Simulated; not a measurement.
# ScNb3: one candidate structure, part 3 of 4

Aim: relax ScNb3 from this start, A15 type (Pm-3n, No. 223), and see where it ends.

DFT PBE, scalar-relativistic, plane waves, PAW. The steps go on from the part before.

## Step 4: The relaxation

The input, input.yaml:

```yaml
crystal:
  lattice:
    - [5.349138697, 0.0, 0.0]
    - [0.0, 5.349138697, 0.0]
    - [0.0, 0.0, 5.349138697]
  atoms:
    - { symbol: Sc, position: [0.0, 0.0, 0.0] }
    - { symbol: Sc, position: [0.5, 0.5, 0.5] }
    - { symbol: Nb, position: [0.0, 0.5, 0.25] }
    - { symbol: Nb, position: [0.0, 0.5, 0.75] }
    - { symbol: Nb, position: [0.25, 0.0, 0.5] }
    - { symbol: Nb, position: [0.75, 0.0, 0.5] }
    - { symbol: Nb, position: [0.5, 0.75, 0.0] }
    - { symbol: Nb, position: [0.5, 0.25, 0.0] }
basis:
  ecutwfc: 420
kpoints:
  mp_grid: { grid: [8, 8, 8] }
hamiltonian:
  xc: pbe
scf:
  occupations: { method: gaussian, width: 0.1 }
output:
  forces: true
  stress: true
  eigenvalues: true
  write_density: true
  write_potential: true
  elf: true
  volumetric_format: npy
relax:
  adjacent_minimum: "off"
  f_tol: 0.01
  max_steps: 80
  cell: { stress_tol: 0.05 }
```

Run with:

```bash
$ dft run input.yaml --threads 1 --pin off --max-ram 2560MiB --backend cpu --events-out ev --progress --plain --runs-dir out
```

Output:

```text
Warning: RAYON_NUM_THREADS=1 ignored (pool sized by the plan → 1); use --threads N
Engine: dft, x86_64-unknown-linux-gnu
Pseudopotentials: kind: paw
Pseudopotential: Sc, paw, valence charge 11, recommended cutoff 420 eV (normal), Sc.paw
Pseudopotential: Nb, paw, valence charge 13, recommended cutoff 420 eV (normal), Nb.paw
Functional definition: PBE
  parameter kappa = 0.804
  parameter beta = 0.06672455060314922
  exchange = pbe_x(kappa = kappa, mu = beta*pi^2/3)
  correlation = pbe_c(beta = beta)
Crystal: 8 atoms, lattice volume = 153.056 Å³
Basis set: ecut = 420 eV, 2945 PW (Γ), exchange–correlation on 72×72×72 points (8 copies of the dense FFT grid, shifted against one another)
Bands: 60, of which v1, the nominal top of the filled ones, is band 50 counted from 1 (49 counted from 0)
Symmetry: 48 space group operations
Space group: Pm-3n (ITA 223), of the structure as read, at distance tolerance 5.3e-5 Å
k-points: 35 of 512
Non-local potential: Sc, projectors of the file, l = 0: 3, l = 1: 2, l = 2: 3, l = 3: 1
Non-local potential: Nb, projectors of the file, l = 0: 3, l = 1: 2, l = 2: 2, l = 3: 1
PAW form: soft (Blöchl's): semilocal exchange-correlation on the pseudo side does not see the compensation charge
PAW one-centre angular grid: Sc, 590 points (default); XC on 64 Gauss nodes
PAW one-centre angular grid: Nb, 590 points (default); XC on 64 Gauss nodes
Initial density: superposition of atomic densities (neutral atoms: chi_scale 0, normalization atom), corrected by the library's trained network
Initial wavefunctions: pseudopotential atomic-orbital guess
Functional: x = pbe(κ = 0.804, μ = 0.2195149727645171), c = pbe(β = 0.06672455060314922)
SCF iter   1: F=—  HF=-31583.857306 eV  |F-HF|=—  |Δ(HF+E_count)|=         —  Δρ=6.75e-3  dr2=5.11e-2  ethr=1.77e-3  ⟨swp⟩=5.5  Hψ=7989  notcnv=0
preconditioner: auto → Kerker (q_TF=auto, 2.541 Å⁻¹)  [metal: Δε(μ)=0.001 eV  Ē_g=2.921 eV  σ=0.100 eV  W_gap=0.01  n_scr=32 (ndim 8)  ℏωp=18.0 eV  f_vac=0.000  D(μ)=10.95/eV (n_scr^D=122)]
SCF iter   2: F=—  HF=-31583.851963 eV  |F-HF|=—  |Δ(HF+E_count)|=   5.34e-3  Δρ=3.80e-3  dr2=1.37e-2  ethr=5.11e-5  ⟨swp⟩=1.5  Hψ=2469  notcnv=0
SCF iter   3: F=—  HF=-31583.851136 eV  |F-HF|=—  |Δ(HF+E_count)|=   8.26e-4  Δρ=5.25e-4  dr2=2.21e-4  ethr=1.37e-5  ⟨swp⟩=2.0  Hψ=2478  notcnv=0
SCF iter   4: F=—  HF=-31583.851196 eV  |F-HF|=—  |Δ(HF+E_count)|=   5.99e-5  Δρ=1.40e-4  dr2=1.73e-5  ethr=2.21e-7  ⟨swp⟩=2.7  Hψ=3693  notcnv=0
SCF iter   5: F=—  HF=-31583.851503 eV  |F-HF|=—  |Δ(HF+E_count)|=   3.06e-4  Δρ=2.15e-5  dr2=4.89e-7  ethr=1.73e-8  ⟨swp⟩=1.3  Hψ=2072  notcnv=0
SCF iter   6: F=-31583.851503 eV  HF=-31583.851503 eV  |F-HF|=2.27e-8  |Δ(HF+E_count)|=   6.03e-8  Δρ=5.02e-6  dr2=4.26e-8  ethr=1.00e-10  ⟨swp⟩=11.9  Hψ=12954  notcnv=0
SCF 1 converged in 6 iterations: F = -31583.851503 eV  dr2 = 4.26e-8
relax step   1: F+E_penalty+E_count = -31583.85150262 eV  Δ(F+E_penalty+E_count) = +0.000e0 eV  max|allowed force component| = 3.759e-18 eV/Å  Δτ_max = 0.0000 Å  P = +0.200 GPa  Ω = 153.056 Å³  (6 SCF iters, dr2 threshold 1.00e-7 eV, accepted)
Crystal: 8 atoms, lattice volume = 153.826 Å³
Basis set: ecut = 420 eV, 2969 PW (Γ), exchange–correlation on 72×72×72 points (8 copies of the dense FFT grid, shifted against one another)
Initial density: handed on by an earlier stage of this run
Initial wavefunctions: those handed on with the density
iter 1 solved again at ethr=4.20e-7 eV; its pass at ethr=3.10e-3 eV (dr2=4.20e-4 eV) is discarded
SCF iter   1: F=—  HF=-31583.850472 eV  |F-HF|=—  |Δ(HF+E_count)|=         —  Δρ=3.62e-4  dr2=4.42e-4  ethr=4.20e-7  ⟨swp⟩=2.0  Hψ=9219  notcnv=0
preconditioner: auto → Kerker (q_TF=auto, 2.539 Å⁻¹)  [metal: Δε(μ)=0.010 eV  Ē_g=2.915 eV  σ=0.100 eV  W_gap=0.06  n_scr=32 (ndim 8)  ℏωp=18.0 eV  f_vac=0.000  D(μ)=11.13/eV (n_scr^D=122)]
SCF iter   2: F=—  HF=-31583.850421 eV  |F-HF|=—  |Δ(HF+E_count)|=   5.13e-5  Δρ=1.65e-4  dr2=8.20e-5  ethr=4.20e-7  ⟨swp⟩=2.0  Hψ=2407  notcnv=0
SCF iter   3: F=—  HF=-31583.850735 eV  |F-HF|=—  |Δ(HF+E_count)|=   3.14e-4  Δρ=3.79e-5  dr2=1.62e-6  ethr=8.20e-8  ⟨swp⟩=2.0  Hψ=2681  notcnv=0
iter 4 did not close the SCF: its close was put off for the readings that it lacked (scf_convergence_deferred on its scf_iter line)
SCF iter   4: F=-31583.850735 eV  HF=-31583.850735 eV  |F-HF|=4.66e-9  |Δ(HF+E_count)|=   1.12e-7  Δρ=5.66e-6  dr2=3.21e-8  ethr=1.62e-9  ⟨swp⟩=2.2  Hψ=3017  notcnv=0
iter 5 did not close the SCF: its close was put off for the readings that it lacked (scf_convergence_deferred on its scf_iter line)
SCF iter   5: F=-31583.850735 eV  HF=-31583.850735 eV  |F-HF|=4.11e-10  |Δ(HF+E_count)|=   8.24e-9  Δρ=9.27e-7  dr2=1.30e-9  ethr=3.21e-11  ⟨swp⟩=2.3  Hψ=3052  notcnv=0
SCF iter   6: F=-31583.850735 eV  HF=-31583.850735 eV  |F-HF|=1.09e-11  |Δ(HF+E_count)|=  9.46e-11  Δρ=1.95e-7  dr2=5.67e-11  ethr=1.30e-12  ⟨swp⟩=4.0  Hψ=10503  notcnv=0
SCF 2 converged in 6 iterations: F = -31583.850735 eV  dr2 = 5.67e-11
relax step   2: F+E_penalty+E_count = -31583.85073534 eV  Δ(F+E_penalty+E_count) = +7.673e-4 eV  max|allowed force component| = 1.265e-17 eV/Å  Δτ_max = 0.0000 Å  P = -0.458 GPa  Ω = 153.826 Å³  energy of the carried Pulay correction = -1.428e-4 eV  (6 SCF iters, dr2 threshold 1.00e-7 eV, rejected (line search))
Crystal: 8 atoms, lattice volume = 153.290 Å³
iter 1 solved again at ethr=1.99e-7 eV; its pass at ethr=3.10e-3 eV (dr2=1.99e-4 eV) is discarded
SCF iter   1: F=—  HF=-31583.851324 eV  |F-HF|=—  |Δ(HF+E_count)|=         —  Δρ=2.50e-4  dr2=2.09e-4  ethr=1.99e-7  ⟨swp⟩=2.0  Hψ=9191  notcnv=0
preconditioner: auto → Kerker (q_TF=auto, 2.541 Å⁻¹)  [metal: Δε(μ)=0.005 eV  Ē_g=2.921 eV  σ=0.100 eV  W_gap=0.03  n_scr=32 (ndim 8)  ℏωp=18.0 eV  f_vac=0.000  D(μ)=11.08/eV (n_scr^D=122)]
SCF iter   2: F=—  HF=-31583.851299 eV  |F-HF|=—  |Δ(HF+E_count)|=   2.47e-5  Δρ=1.15e-4  dr2=3.92e-5  ethr=1.99e-7  ⟨swp⟩=2.0  Hψ=2400  notcnv=0
SCF iter   3: F=—  HF=-31583.851604 eV  |F-HF|=—  |Δ(HF+E_count)|=   3.05e-4  Δρ=2.60e-5  dr2=7.91e-7  ethr=3.92e-8  ⟨swp⟩=2.0  Hψ=2680  notcnv=0
SCF iter   4: F=—  HF=-31583.851605 eV  |F-HF|=—  |Δ(HF+E_count)|=   2.25e-7  Δρ=4.09e-6  dr2=1.62e-8  ethr=7.91e-10  ⟨swp⟩=2.1  Hψ=2759  notcnv=0
SCF iter   5: F=—  HF=-31583.851605 eV  |F-HF|=—  |Δ(HF+E_count)|=   4.01e-9  Δρ=7.79e-7  dr2=9.90e-10  ethr=1.62e-11  ⟨swp⟩=2.0  Hψ=3002  notcnv=0
SCF iter   6: F=-31583.851605 eV  HF=-31583.851605 eV  |F-HF|=1.82e-11  |Δ(HF+E_count)|=  3.64e-12  Δρ=1.44e-7  dr2=2.89e-11  ethr=1.00e-12  ⟨swp⟩=6.0  Hψ=9568  notcnv=0
SCF 3 converged in 6 iterations: F = -31583.851605 eV  dr2 = 2.89e-11
relax step   3: F+E_penalty+E_count = -31583.85160455 eV  Δ(F+E_penalty+E_count) = -1.019e-4 eV  max|allowed force component| = 1.702e-17 eV/Å  Δτ_max = 0.0000 Å  P = -0.001 GPa  Ω = 153.290 Å³  energy of the carried Pulay correction = -4.340e-5 eV  (6 SCF iters, accepted)
Initial wavefunctions: pseudopotential atomic-orbital guess (no wavefunctions were taken with the density)
iter 1 solved again at ethr=3.53e-7 eV; its pass at ethr=3.10e-3 eV (dr2=3.53e-4 eV) is discarded
SCF iter   1: F=—  HF=-31583.851342 eV  |F-HF|=—  |Δ(HF+E_count)|=         —  Δρ=2.93e-6  dr2=3.77e-9  ethr=3.53e-7  ⟨swp⟩=2.9  Hψ=12404  notcnv=0
eigensolver tolerance schedule: the retry pair's looser diagonalisation over-reported the residual by 93550.96 of it (diagonalisation noise at an unbounded share of the residual, at the tolerance the schedule requests for it); recorded, not acted on — ethr = c·dr2/N_el stays at c = 1.0e-1
preconditioner: auto → Kerker (q_TF=auto, 2.541 Å⁻¹)  [metal: Δε(μ)=0.005 eV  Ē_g=2.922 eV  σ=0.100 eV  W_gap=0.03  n_scr=32 (ndim 8)  ℏωp=18.0 eV  f_vac=0.000  D(μ)=11.08/eV (n_scr^D=122)]
SCF iter   2: F=—  HF=-31583.851648 eV  |F-HF|=—  |Δ(HF+E_count)|=   3.07e-4  Δρ=1.56e-6  dr2=1.35e-9  ethr=3.77e-12  ⟨swp⟩=3.3  Hψ=5064  notcnv=0
SCF iter   3: F=—  HF=-31583.851648 eV  |F-HF|=—  |Δ(HF+E_count)|=  4.47e-10  Δρ=8.92e-7  dr2=3.34e-10  ethr=1.35e-12  ⟨swp⟩=1.9  Hψ=2258  notcnv=0
iter 4 did not close the SCF: its close was put off for the readings that it lacked (scf_convergence_deferred on its scf_iter line)
SCF iter   4: F=-31583.851648 eV  HF=-31583.851648 eV  |F-HF|=1.46e-11  |Δ(HF+E_count)|=  2.87e-10  Δρ=7.51e-8  dr2=2.72e-12  ethr=1.00e-12  ⟨swp⟩=2.2  Hψ=2445  notcnv=0
iter 5 did not close the SCF: its close was put off for the readings that it lacked (scf_convergence_deferred on its scf_iter line)
SCF iter   5: F=-31583.851648 eV  HF=-31583.851648 eV  |F-HF|=0.00e0  |Δ(HF+E_count)|=  1.46e-11  Δρ=1.23e-8  dr2=2.68e-13  ethr=1.00e-12  ⟨swp⟩=1.0  Hψ=2100  notcnv=0
iter 6 did not close the SCF: its close was put off for the readings that it lacked (scf_convergence_deferred on its scf_iter line)
SCF iter   6: F=-31583.851648 eV  HF=-31583.851648 eV  |F-HF|=3.64e-12  |Δ(HF+E_count)|=    0.00e0  Δρ=4.77e-9  dr2=2.39e-14  ethr=1.00e-12  ⟨swp⟩=1.0  Hψ=2100  notcnv=0
iter 7 did not close the SCF: its close was put off for the readings that it lacked (scf_convergence_deferred on its scf_iter line)
SCF iter   7: F=-31583.851648 eV  HF=-31583.851648 eV  |F-HF|=0.00e0  |Δ(HF+E_count)|=  7.28e-12  Δρ=2.37e-9  dr2=8.30e-15  ethr=1.00e-12  ⟨swp⟩=1.0  Hψ=2100  notcnv=0
SCF iter   8: F=-31583.851648 eV  HF=-31583.851648 eV  |F-HF|=3.64e-12  |Δ(HF+E_count)|=  1.82e-11  Δρ=1.12e-9  dr2=1.28e-15  ethr=1.00e-12  ⟨swp⟩=2.1  Hψ=4767  notcnv=0
SCF 4 converged in 8 iterations: F = -31583.851648 eV  dr2 = 1.28e-15
relax step   4: F+E_penalty+E_count = -31583.85164824 eV  Δ(F+E_penalty+E_count) = -4.369e-5 eV  max|allowed force component| = 1.341e-17 eV/Å  Δτ_max = 0.0000 Å  P = -0.001 GPa  Ω = 153.290 Å³  stress off target by 9.88e-4 GPa  SCF on the basis re-selected at this cell (its energy is not comparable with the rows above)  (8 SCF iters)
basis re-selected at this cell: Δ(F+E_penalty+E_count) = -4.369e-5 eV, ΔP = -0.000 GPa vs the last step (what re-selecting the basis moved, of the pressure what is left beyond the Pulay correction that the steps carried, after the strain that the cell walked since its last selection, with what the two solves' SCF thresholds leave and, on support functions, any second-order correction that the steps lacked; it is no measure of the basis error at this ecutwfc). This SCF's stress stands 9.88e-4 GPa from its target on what of the cell is left free (relax.cell.stress_tol is 5.00e-2 GPa) and its largest allowed force component is 1.34e-17 eV/Å (relax.f_tol is 1.00e-2 eV/Å): within both
SCF converged after 8 iterations
Free energy (F): -31583.851648 eV
Harris-Foulkes:  -31583.851648 eV  (|F-HF|=3.64e-12)
Internal energy: -31583.796227 eV  (E = F + TS)
E sigma→0 (E₀):  -31583.823938 eV
Entropy (-TS):   -0.055421 eV (-6.928 meV/atom)
Fermi energy:    15.449767 eV
--- Per-component energies (eV) ---
  E_band       = -776.711796
  E_kinetic    = 2889.668432
  E_local      = -5924.683931  (includes V_loc(G=0)·N_el)
  E_nonlocal   = 888.283059
  E_hartree    = 1891.826301
  E_xc         = -1261.009235
  E_vxc        = -1534.891241  (∫ρ·V_xc dr)
  E_paw        = -20352.185078  (= ΣΔE_a)
  E_vpaw       = -878.740792  (= ΣTr[D̂ρ^β])
  E_aug_tail   = 0.000072  (compensation charges beyond the density's cutoff)
  E_ewald      = -9715.695848
  E_smearing   = -0.055421  (= −TS)
  E_closure    = -0.000000  (closes the sum)
  Σ components = -31583.851648   (vs F -31583.851648, Δ=0.00e0)
--- Forces (eV/Å), atoms counted from 1 ---
  atom   1  Sc     0.00000000    -0.00000000    -0.00000000
  atom   2  Sc    -0.00000000    -0.00000000    -0.00000000
  atom   3  Nb    -0.00000000    -0.00000000    -0.00000000
  atom   4  Nb     0.00000000     0.00000000     0.00000000
  atom   5  Nb    -0.00000000    -0.00000000    -0.00000000
  atom   6  Nb     0.00000000     0.00000000     0.00000000
  atom   7  Nb     0.00000000    -0.00000000    -0.00000000
  atom   8  Nb    -0.00000000     0.00000000     0.00000000
  max |Σ_I F_I| component: 2.31e-18 eV/Å
--- Stress (GPa, compression-positive) ---
       -0.000988      -0.000000       0.000000
       -0.000000      -0.000988       0.000000
        0.000000       0.000000      -0.000988
  P = ⅓ Tr σ = -0.0010 GPa (-0.010 kbar)
--- Band table (eV; the first three rows and the last of 35) ---
  k-point 0: bands = ["-38.9713", "-38.9089", "-38.9089", "-38.7138", "-38.7138", "-38.7138", "-32.9462", "-32.9439", "-15.8039", "-15.8039", "-15.6673", "-15.1809", "-15.1809", "-15.1809", "-14.8424", "-14.8424", "-14.8424", "-14.8396", "-14.8396", "-14.8396", "-14.7421", "-14.7421", "-14.7421", "-14.1936", "-14.1936", "-14.1936", "-11.6261", "-11.6261", "-11.6261", "-11.6161", "-11.6161", "-11.6161", "9.8164", "12.5006", "12.5006", "13.0186", "13.0186", "13.0186", "13.2822", "13.6003", "14.2140", "14.2140", "14.2140", "14.3869", "14.3869", "14.3869", "14.4185", "15.1237", "15.1237", "15.1237", "15.3238", "15.3238", "16.3837", "16.3837", "17.4987", "17.4987", "17.4987", "17.9908", "17.9908", "17.9908"]
  k-point 1: bands = ["-38.9672", "-38.9106", "-38.9034", "-38.7220", "-38.7138", "-38.7138", "-32.9462", "-32.9440", "-15.8028", "-15.7749", "-15.6473", "-15.1784", "-15.1784", "-15.1635", "-14.8746", "-14.8746", "-14.8504", "-14.8359", "-14.8058", "-14.8058", "-14.7471", "-14.7471", "-14.7458", "-14.2583", "-14.1936", "-14.1936", "-11.6296", "-11.6250", "-11.6250", "-11.6193", "-11.6157", "-11.6157", "9.9322", "12.4215", "12.6094", "12.7864", "13.0534", "13.0534", "13.6200", "13.6436", "14.0766", "14.1974", "14.1974", "14.2846", "14.2846", "14.3928", "14.4199", "14.7745", "15.3033", "15.3033", "15.4670", "15.4973", "16.3826", "16.4989", "17.2264", "17.2264", "17.5637", "17.6591", "18.1974", "18.1974"]
  k-point 2: bands = ["-38.9570", "-38.9157", "-38.8860", "-38.7453", "-38.7138", "-38.7138", "-32.9461", "-32.9445", "-15.7987", "-15.7519", "-15.5277", "-15.1726", "-15.1726", "-15.1160", "-14.8998", "-14.8998", "-14.8759", "-14.8254", "-14.7788", "-14.7788", "-14.7572", "-14.7572", "-14.7565", "-14.4396", "-14.1937", "-14.1937", "-11.6373", "-11.6276", "-11.6226", "-11.6226", "-11.6144", "-11.6144", "10.2653", "12.2576", "12.5348", "12.7551", "13.1444", "13.1444", "13.7145", "13.9224", "13.9388", "13.9388", "13.9546", "14.3892", "14.3892", "14.4070", "14.4239", "14.6186", "15.5444", "15.6280", "15.6280", "15.7659", "16.3456", "16.6414", "16.8623", "16.8623", "17.2132", "17.7461", "17.9603", "17.9603"]
  k-point 34: bands = ["-38.8229", "-38.8229", "-38.8229", "-38.8229", "-38.8229", "-38.8229", "-32.9468", "-32.9468", "-15.0825", "-15.0825", "-15.0759", "-15.0759", "-15.0759", "-15.0759", "-15.0759", "-15.0759", "-14.8365", "-14.8365", "-14.8365", "-14.8365", "-14.8365", "-14.8365", "-14.7959", "-14.7959", "-14.7959", "-14.7959", "-11.6324", "-11.6324", "-11.6324", "-11.6324", "-11.6324", "-11.6324", "13.0030", "13.0030", "13.0030", "13.0030", "13.0030", "13.0030", "13.5076", "13.5076", "14.6242", "14.6242", "14.6242", "14.6242", "14.6747", "14.6747", "14.6747", "14.6747", "14.6747", "14.6747", "15.7965", "15.7965", "15.7965", "15.7965", "15.7965", "15.7965", "17.8682", "17.8682", "17.8682", "17.8682"]
--- Relaxed structure (3 steps of the walk, 2 accepted, 1 SCFs on fresh bases) ---
  F+E_penalty+E_count = -31583.85164824 eV   max|allowed force component| = 1.341e-17 eV/Å   (the final SCF, on the basis selected at the relaxed cell)
  cell:  # Å, volume = 153.2900 Å³
    - [5.351858102111672, 0.0, -6.419766481290786e-35]
    - [1.2839532962581572e-34, 5.351858102111672, 0.0]
    - [-6.419766481290786e-35, 0.0, 5.351858102111672]
  atoms:
    - { symbol: Sc, position: [-8.672955842119368e-37, 2.4876146993105897e-36, -5.860105298729305e-38] }
    - { symbol: Sc, position: [0.5, 0.5, 0.5] }
    - { symbol: Nb, position: [-2.3440421194917984e-38, 0.5, 0.25] }
    - { symbol: Nb, position: [-2.3440421194917315e-38, 0.5, 0.75] }
    - { symbol: Nb, position: [0.25, -2.2242029661327072e-35, 0.5] }
    - { symbol: Nb, position: [0.75, 1.3762457294065772e-35, 0.5] }
    - { symbol: Nb, position: [0.5, 0.75, 3.03553454474178e-36] }
    - { symbol: Nb, position: [0.5, 0.25, 3.516063179237731e-38] }
```

Wall time 46 s (1 thread of Intel Xeon 6975P-C (Granite Rapids), shared host); peak memory 0.62 GiB.

Relaxation path:

```csv
step,E - E(step 1) (eV/cell),largest force component (eV/Å),pressure (GPa),volume (Å³)
1,0.0000,0.0000,0.20,153.06
2,0.0008,0.0000,-0.46,153.83
3,-0.0001,0.0000,0.00,153.29
4,-0.0001,0.0000,0.00,153.29
```

Step 1 is the start. Step 4 repeats the geometry before it on a plane-wave basis chosen anew for that cell, so its energy need not be comparable with the rows above. Step 2 was tried and not accepted.

|  | before | after | change |
| --- | --- | --- | --- |
| a (Å) | 5.349 | 5.352 | +0.1 % |
| b (Å) | 5.349 | 5.352 | +0.1 % |
| c (Å) | 5.349 | 5.352 | +0.1 % |
| volume (Å³/atom) | 19.13 | 19.16 | +0.2 % |
| shortest distance (Å) | 2.675 | 2.676 | +0.1 % |
| space group (0.01 Å) | Pm-3n | Pm-3n | same |

The run keeps the 48 symmetry operations of the start, so it could not have lowered the symmetry.

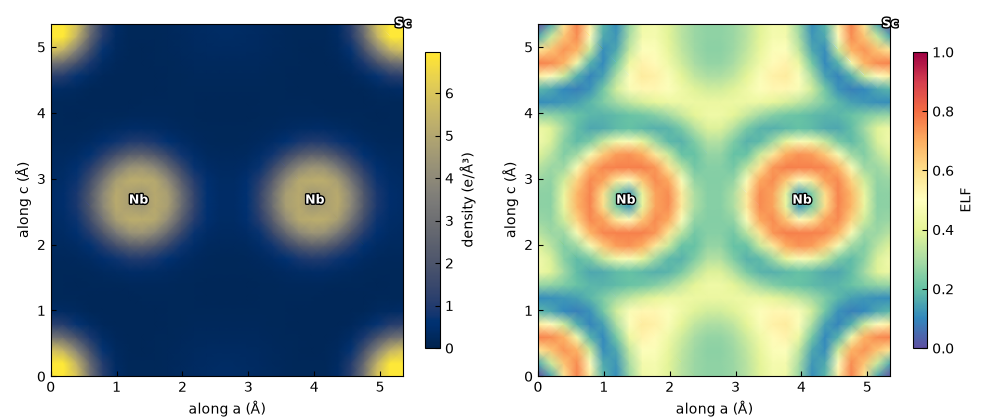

Density (left) and ELF (right) in a lattice plane of the grid's cell (edges 5.35 and 5.35 Å, at 0.000 of the third edge), which holds Sc and Nb. Only atoms in the plane are labelled. Both are smooth fields of the valence electrons: close to the nuclei they are not physical.

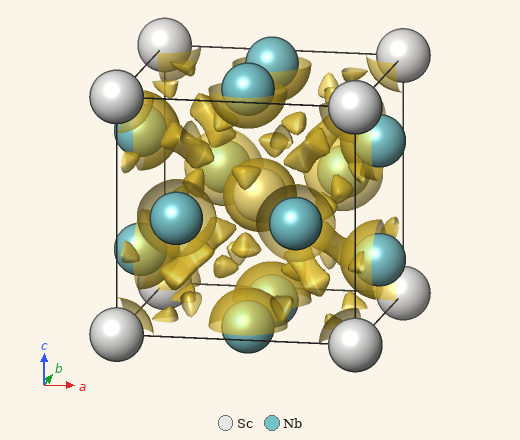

Surface of ELF = 0.51, drawn in one cell.

The highest ELF values outside the cores: 0.57 between the atoms, 1.9 Å from Nb.

[end of part 3 of 4]
